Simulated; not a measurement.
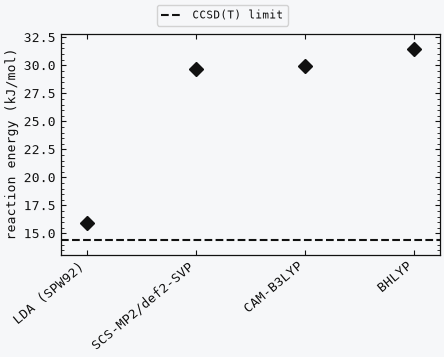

Electronic reaction energy of GaCl₂F ([F][Ga]([Cl])[Cl]) + CH₄O (CO) → CH₃Cl₂GaO (C[O][Ga]([Cl])[Cl]) + HF (F) (SMILES in brackets) at several levels (functionals in def2-TZVPP unless a basis is named), isolated molecules at PBE0-D4 triple-zeta geometries, minima by their frequencies, no zero-point or thermal terms. The line is frozen-core CCSD(T) at the basis limit (MP2 extrapolated from triple and quadruple zeta, plus CCSD(T) less MP2 in a smaller set). The distance of SCS-MP2/def2-SVP to the limit includes basis error.

### Which level comes closest to the line (CCSD(T) limit), and which misses most?

Closest LDA (SPW92) (16.0 kJ/mol), against 14.4 kJ/mol; farthest BHLYP (31.4 kJ/mol).

### What do zero-point energy and temperature add?

Zero-point change −5.7 kJ/mol; at 298.15 K and 1 bar the CCSD(T) limit plus thermal terms gives an enthalpy of reaction of 12.1 and a free energy of 14.7 kJ/mol (harmonic PBE0-D4 modes, ideal gas).

Note: no scalar relativity up to krypton; outer-core shells are correlated without core-valence functions, which makes the correlated values less sure; one conformer of each flexible molecule.
